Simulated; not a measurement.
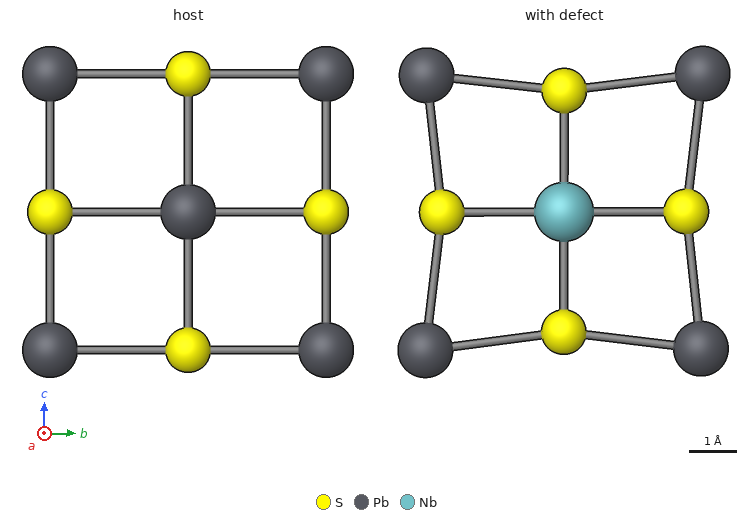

Left: perfect PbS. Right: the same region with one point defect, after relaxing the atoms in a supercell of 64 sites. A ball-and-stick model of the atoms within 5.4 Å of one point, in a slice 5.0 Å thick across the line of sight, seen along the a axis.

Method: DFT, PBEsol, PAW, plane waves. (plane-wave cutoff 420 eV; k-point mesh 1 × 1 × 1; mesh shifted by (0.25, 0.25, 0.25); collinear spin) Fermi-Dirac smearing of 0.01 eV. A uniform background neutralises the charged cell. The axes drawn are those of the host's conventional cell.

Question: Which defect is it?

Answer: A lead atom is replaced by niobium.

The charge state of the cell is +1.

Question: What does the relaxation do around it?

Answer: In the host the Pb atom has 6 S at 2.95 Å; the Nb atom ends with 6 S at 2.57 to 2.61 Å. Of the host's atoms, a sulfur atom moves furthest from its site, by 0.38 Å. The cell's net moment is 2.00 μB.

Limits of the set-up: the cell is charged, on a uniform background, and energies carry no finite-size correction.

Cost: the PBEsol relaxation behind this (64 atoms in its input) took 22 s of wall time on one NVIDIA GB200 GPU, with 8 threads of Arm Neoverse V2. The machine was shared, and the program was a development build.
